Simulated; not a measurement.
# C2H5GaSSi: what the fields show

Input

```
crystal:
  periodic: [false, false, false]
  atoms:
    - {symbol: Si, position_ang: [-1.401576, -0.753606, -0.570674]}
    - {symbol: C, position_ang: [0.123922, 0.070908, 0.043272]}
    - {symbol: C, position_ang: [0.700587, -0.095447, 1.250939]}
    - {symbol: S, position_ang: [2.185074, 0.831685, 1.594090]}
    - {symbol: Ga, position_ang: [1.497686, 1.352677, -0.507833]}
    - {symbol: H, position_ang: [-2.444818, 0.251844, -0.914938]}
    - {symbol: H, position_ang: [-1.119418, -1.534415, -1.806973]}
    - {symbol: H, position_ang: [-1.945604, -1.674813, 0.466186]}
    - {symbol: H, position_ang: [0.335389, -0.752677, 2.041854]}
    - {symbol: H, position_ang: [2.068766, 2.303834, -1.595923]}
basis:
  gaussian: {orbitals: def2-TZVPP}
hamiltonian: {xc: pbe0, dispersion: d4}
output: {orbitals: {seedname: orbitals}}
```

Launched as:

```sh
dft run in.yaml --threads 4 --pin off --events-out ev --progress --plain --max-ram 10444MiB
```

Geometry: PBE0-D4/def2-TZVP.

These are results of an electronic-structure code, RKS PBE0-D4/def2-TZVPP, not measurements.

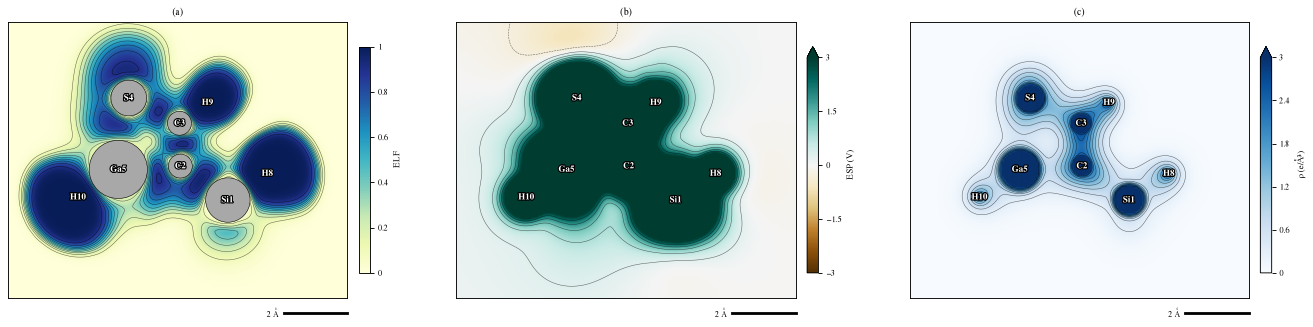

Figure 1. (a) ELF; (b) molecular electrostatic potential; (c) total electron density on the plane of atoms C2, C3 and H9. Grey discs cover the atomic cores in the ELF map.

Interpret the plot.

The plane passes through Si, C, S, Ga and H nuclei.
C–C (1.35 Å): the density is about 2.3 e/Å³ at the midpoint; the ELF peaks at about 0.90 between the atoms, as expected for localised, covalent bonding.
C–S (1.78 Å): ρ at the midpoint is about 1.3 e/Å³; the ELF peaks at about 0.90 between the atoms; a shared electron pair.
C–Si (1.84 Å): ρ at the midpoint is about 0.99 e/Å³; the ELF peaks at about 0.95 between the atoms, as expected for a covalent bond.
C–Ga (1.96 Å): the density is about 0.76 e/Å³ at the midpoint; the ELF peaks at about 0.85 in the valence shell of C, 0.7 Å from its nucleus, and is about 0.50 at the midpoint.
Ga–S (2.27 Å): ρ is about 0.61 e/Å³ halfway; the ELF peaks at about 0.85 in the valence shell of S, 0.9 Å from its nucleus, and is about 0.65 at the midpoint.
The ELF also peaks beside S4, away from the bonds: lone-pair regions.
In this plane, outside the dense part of the molecule, the potential is most negative (−0.7 V) near S4.

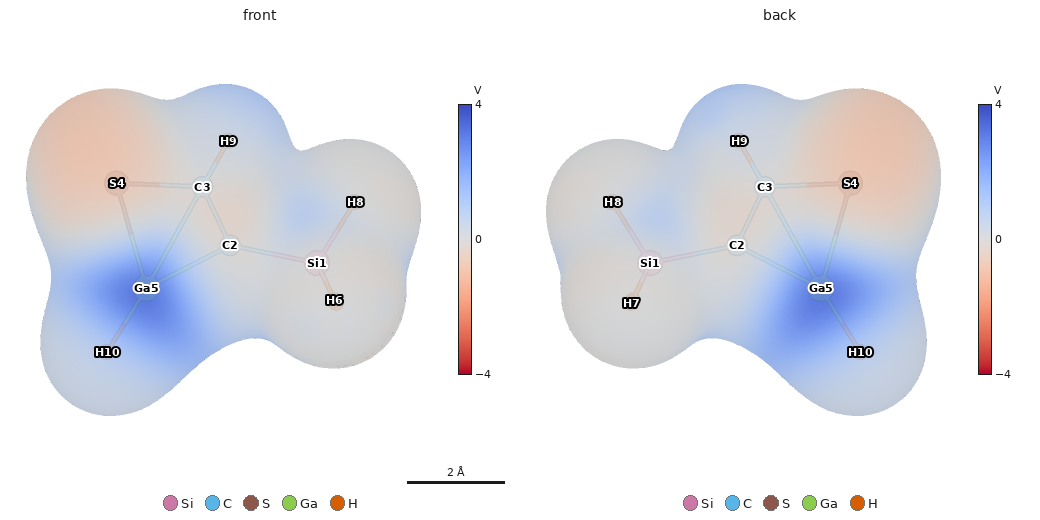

Figure 2. The molecular electrostatic potential painted on the density surface at 0.002 e/bohr³, seen from the front and from behind; red is negative and blue positive.

Describe the electrostatic potential map.

The most negative region (about −0.8 V) lies over S4, the most positive (about +3.0 V) over Ga5.

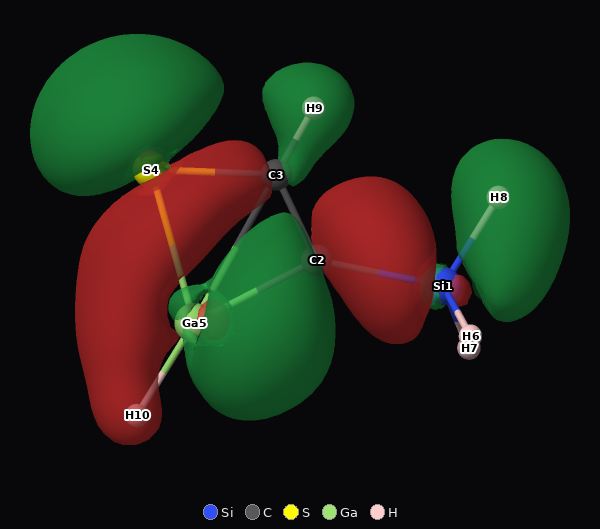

Figure 3. The HOMO−1 at ±0.06 Å⁻³ᐟ² (green and red are the two phases), seen at a tilt.

What is the character of this orbital?

By Hirshfeld shares it lies mainly on S4 (about 35 %), C2 (about 25 %), Ga5 (about 15 %) and Si1 (about 10 %). Its energy is −7.61 eV.

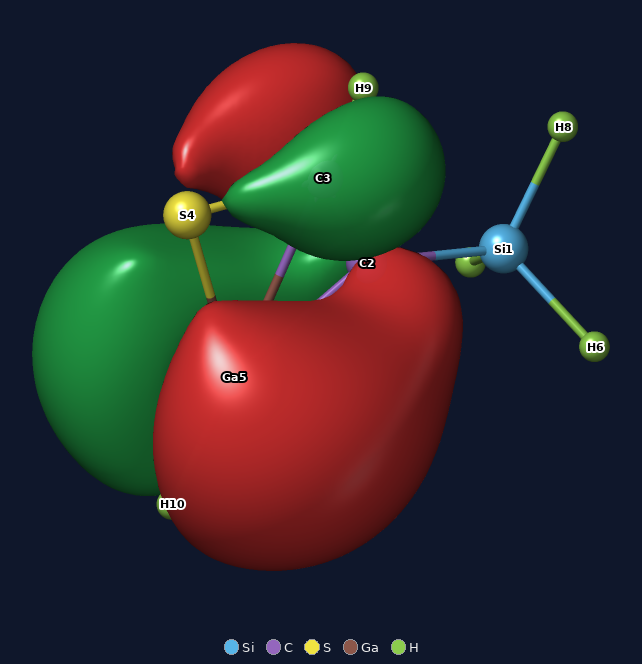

Figure 4. The LUMO at ±0.08 Å⁻³ᐟ² (green and red are the two phases), seen at a tilt.

What is the character of this orbital?

Its weight (Hirshfeld) is mainly on Ga5 (about 60 %), C3 (about 15 %), C2 (about 10 %) and S4 (about 5 %). Its energy is −2.07 eV.

Cost: the PBE0-D4/def2-TZVPP single point behind this (10 atoms in its input) needed 3.3 s (wall time) on 4 threads of Intel Xeon Platinum 8488C. The host was shared, so the time is rough. The program was a development build.
